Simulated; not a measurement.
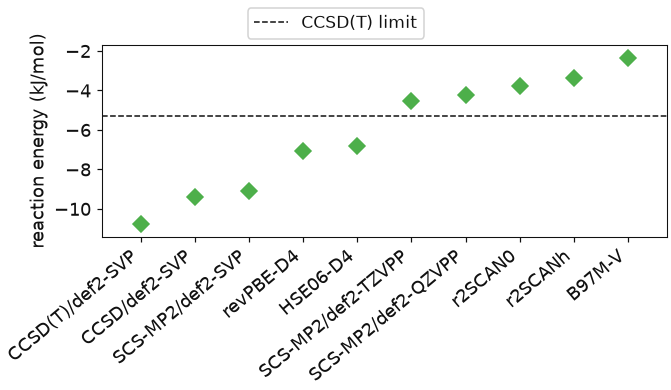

Electronic reaction energy of AlBH₂F₂ (F[BH][AlH][F]) + H₂O (O) → AlBH₃OF (O[BH][AlH][F]) + HF (F) (SMILES in brackets) at several levels (functionals in def2-TZVPP unless a basis is named), isolated molecules at PBE0-D4 triple-zeta geometries, minima by their frequencies, no zero-point or thermal terms. The line is frozen-core CCSD(T) at the basis limit (MP2 extrapolated from triple and quadruple zeta, plus CCSD(T) less MP2 in a smaller set). No dispersion term is added to r2SCAN0 and r2SCANh. The distance of CCSD(T)/def2-SVP, CCSD/def2-SVP, SCS-MP2/def2-SVP, SCS-MP2/def2-TZVPP and SCS-MP2/def2-QZVPP to the limit includes basis error.

Q: What do zero-point energy and temperature add?

A: Zero-point change 2.0 kJ/mol; at 298.15 K and 1 bar the CCSD(T) limit plus thermal terms gives an enthalpy of reaction of −4.1 and a free energy of −0.3 kJ/mol (harmonic PBE0-D4 modes, ideal gas).

Q: Give the values.

A:
| level | kJ/mol | less CCSD(T) limit |
| --- | --- | --- |
| CCSD(T)/def2-SVP | −10.7 | −5.4 |
| CCSD/def2-SVP | −9.4 | −4.1 |
| SCS-MP2/def2-SVP | −9.1 | −3.8 |
| revPBE-D4 | −7.1 | −1.8 |
| HSE06-D4 | −6.8 | −1.5 |
| SCS-MP2/def2-TZVPP | −4.5 | 0.8 |
| SCS-MP2/def2-QZVPP | −4.2 | 1.1 |
| r2SCAN0 | −3.8 | 1.5 |
| r2SCANh | −3.4 | 1.9 |
| B97M-V | −2.4 | 2.9 |
| CCSD(T) limit | −5.3 | 0.0 |

Caveats: one conformer of each flexible molecule.
